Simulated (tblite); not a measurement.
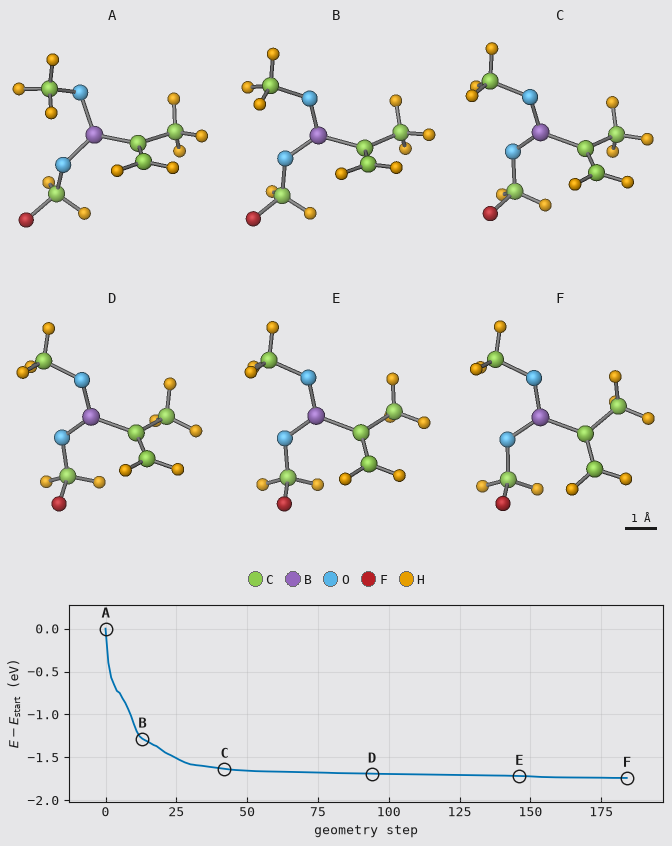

Frames of a relaxation of C5H10BFO2, marked on the history of the run. The picture is a ball-and-stick view, seen at a tilt.

The calculation used GFN2-xTB geometry optimisation, gas phase in tblite. 

Q: Describe the path.

A: The atom that moves furthest after the best rigid fit is an H atom (1.40 Å). Largest moves by element: H 1.40 Å, F 1.35 Å, C 0.97 Å, O 0.74 Å, B 0.52 Å. Some distances before and after: B–O 1.469 → 1.342 Å, B–O 1.469 → 1.385 Å, C–F 1.402 → 1.375 Å, C–H 1.127 → 1.101 Å. Bond angles that change, for instance: B–O–C 111.0° → 123.1°, B–O–C 114.3° → 125.3°, C–B–O 115.5° → 125.6°. Among other motions, groups turn about C–O by about 100°, C–O by about 50°. The energy falls by 1.740 eV in 184 geometry steps. Cost: 1 s on 1 thread of Arm Neoverse V2, with other jobs on the host. From step 0 to 13: an O atom moves most (0.75 Å), energy −1.283 eV. From step 13 to 42: an H atom moves most (0.65 Å), energy −0.352 eV. From step 42 to 94: the F atom moves most (0.65 Å), energy −0.055 eV. From step 94 to 146: an H atom moves most (0.51 Å), energy −0.027 eV. From step 146 to 184: an H atom moves most (0.53 Å), energy −0.023 eV.

```tsv
step	E − E(0), eV
0	0.0000
1	-0.3965
2	-0.5700
3	-0.6508
4	-0.7251
5	-0.7493
6	-0.8119
7	-0.8658
8	-0.9370
9	-1.0153
10	-1.1108
19	-1.3929
28	-1.5587
37	-1.6119
47	-1.6497
56	-1.6635
65	-1.6691
74	-1.6756
83	-1.6839
92	-1.6883
102	-1.6960
111	-1.6991
120	-1.7033
129	-1.7082
138	-1.7116
147	-1.7174
157	-1.7312
166	-1.7346
175	-1.7371
184	-1.7399
```
